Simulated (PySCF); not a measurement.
# C6H11NSi: what the fields show

Input

```
{"job": {"xc": "PBE0", "basis": "pcSseg-1", "kind": "nmr", "pop": true}, "charge": 0, "multiplicity": 1}
C     -0.758458     2.530619     1.029824
C     -0.730809     1.343510     0.838760
Si    -0.650213    -0.489395     0.513337
C     -2.203068    -0.984163    -0.427122
C     -3.360188    -0.353096    -0.326855
N      0.666499    -1.025580    -0.457283
C      2.045514    -0.866576    -0.065458
C      2.605832     0.518212    -0.384152
H     -0.790513     3.568659     1.202986
H     -0.505127    -1.156853     1.815417
H     -2.146183    -1.859465    -1.062875
H     -3.470606     0.522197     0.292991
H     -4.247664    -0.668289    -0.856295
H      0.561616    -0.974510    -1.460580
H      2.648913    -1.630774    -0.569758
H      2.104336    -1.042940     1.010355
H      2.566871     0.704866    -1.455658
H      3.639216     0.594481    -0.055884
H      2.014227     1.278346     0.120535
```

Run with:

```sh
OMP_NUM_THREADS=1 python ens_run.py task.json out
```

Geometry: GFN2-xTB.

Theory: PySCF 2.14.0, PBE0/pcSseg-1, SCF density, gas phase, non-relativistic.

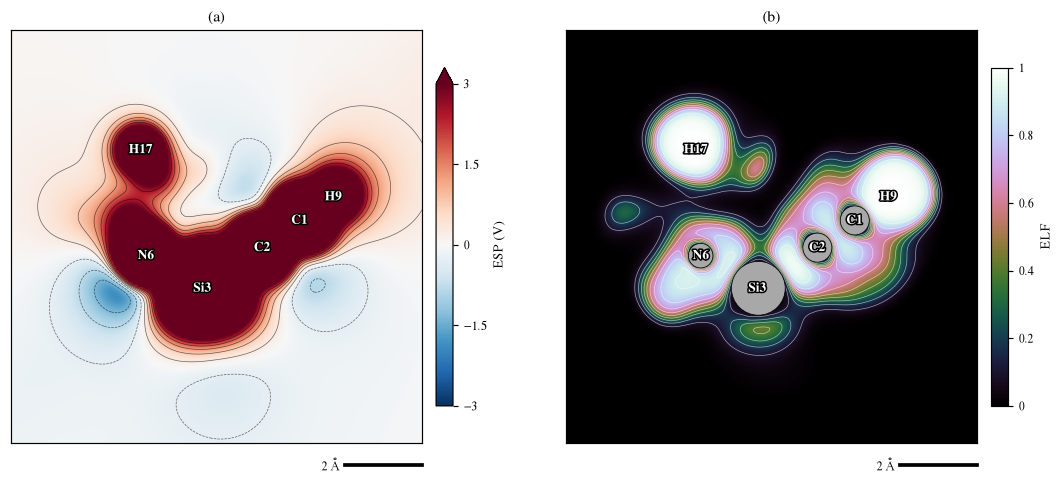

Figure 1. (a) molecular electrostatic potential; (b) electron localisation function on the plane of atoms C2, Si3 and N6. Grey discs cover the atomic cores in the ELF map.

### What does the map show?

Atoms in the plane: C, Si, N and H.
C–C (1.20 Å): the ELF peaks at about 0.85 between the atoms (a short, multiple covalent bond).
Si–N (1.72 Å): the ELF peaks at about 0.90 between the atoms, as expected for a polar covalent bond.
C–Si (1.86 Å): the ELF peaks at about 0.95 between the atoms: a covalent bond.
C–H (1.05 Å): the ELF climbs to about 1 towards the hydrogen, as it does in any bond to H (an ordinary covalent bond to hydrogen).
The ELF also peaks beside N6, away from the bonds: lone-pair regions.
In this plane, outside the dense part of the molecule, the potential is most negative (−1.9 V) near N6.

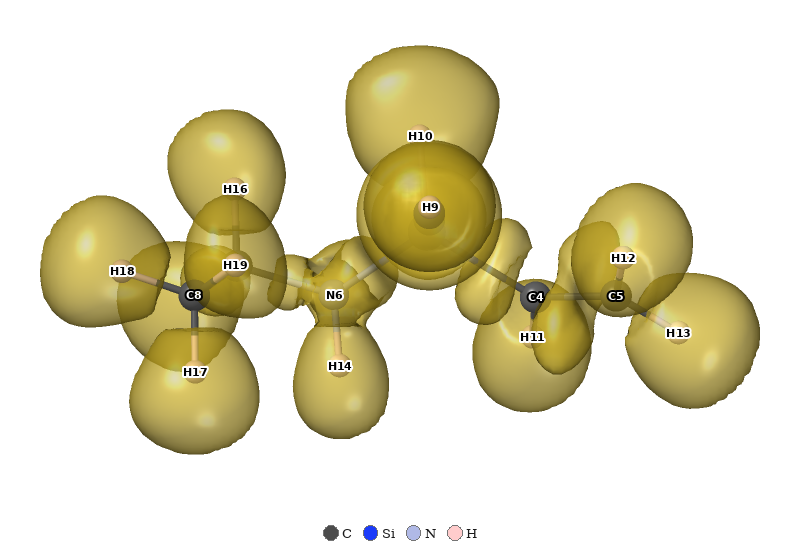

Figure 2. Isosurface of the electron localisation function at 0.75 (yellow), seen from one side. Core shells and regions of very low density are left out.

### Where are the electrons localised?

The surface consists of three regions between bonded C–C atoms (shared pairs), two regions between bonded C–Si atoms (shared pairs), ten regions around hydrogen nuclei and one joined region spread over several atoms (H, N), in which their bonds and any lone pairs are merged. Profiles from the grid: C–N (1.44 Å): the ELF peaks at about 0.90 between the atoms (a shared electron pair).

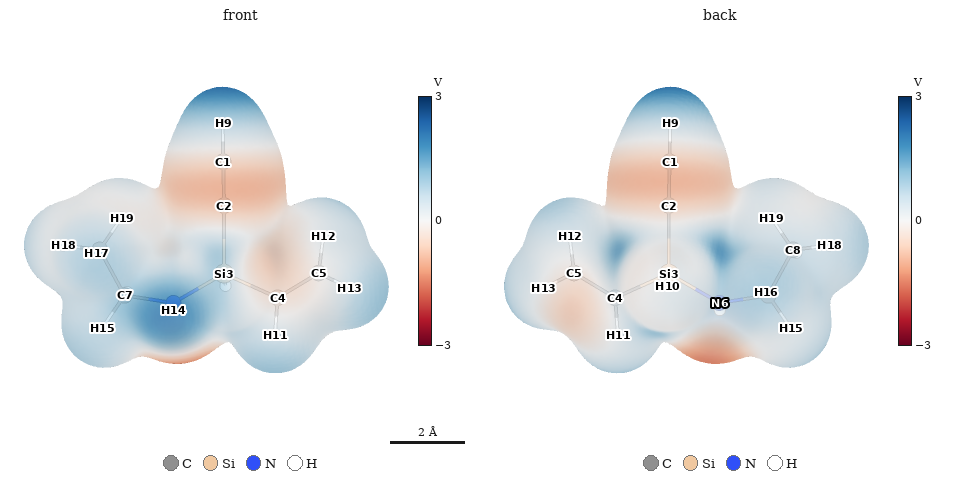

Figure 3. The electrostatic potential painted on the density surface at 0.004 e/bohr³, seen from the front and from behind; red is negative and blue positive.

### Describe the electrostatic potential map.

The most negative region (about −1.4 V) lies over N6, the most positive (about +2.1 V) over H9 and H14. N6 is a likely acceptor of a hydrogen bond.

### What dipole moment does the calculation give?

Its dipole moment is 1.09 D.

Time and hardware: the PBE0/pcSseg-1 NMR shielding run behind this (19 atoms in its input) needed 33 s of wall time on one thread of Arm Neoverse V2, with a peak memory of 0.81 GiB. The host was shared with other jobs, which can slow a run.
